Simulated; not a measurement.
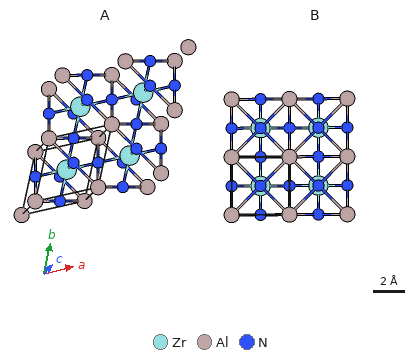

Two geometries of a crystal of ZrAlN3 (a generated structure, set up in R-3m) (coarse preliminary run), drawn at one scale. One is the start of a relaxation, the other its converged end. Style: ball-and-stick. Shown: the cell of the calculation, repeated 2 × 2 × 1 with one cell outlined, along the c axis.

Level of theory: DFT PBE, scalar-relativistic, plane waves, PAW. Set-up: plane-wave cutoff 420 eV; k-point mesh 6 × 6 × 6; occupations gaussian; smearing width 0.1 eV; no spin polarisation; cell and atoms relaxed; force threshold 0.04 eV/Å; at most 70 steps.

> Which geometry has the lower energy?

Structure A is the relaxed one. Over 20 accepted moves (25 points after the start) the energy falls by 659 meV per atom. All forces vanish by symmetry, so only the cell relaxes. The pressure goes from 52.29 to 0.08 GPa. At 5 points the geometry stayed and the basis and grid were re-selected for the new cell (energy shift of 64.9 meV per atom at most each time). No atom moves by more than 0.005 Å relative to the cell. The volume changes by +13.2 %, with a = b = c 3.831 → 4.372 Å (+14.1 %), α 89.6° → 63.5°, β 89.6° → 63.5°, γ 89.6° → 63.5°. Near-neighbour distances that change, for instance: Al–N 2.719 → 3.718 Å, Al–N 2.700 → 2.300 Å, N–Zr 1.916 → 2.186 Å. Bond angles that change, for instance: N–Zr–N 90.4° → 116.5°, N–Zr–N 89.6° → 63.5°. The space group stays R-3m (No. 166). Cost: 76 s on 1 thread of Intel(R) Xeon(R) Processor @ 2.70GHz, on a shared host, peak memory 0.39 GiB.
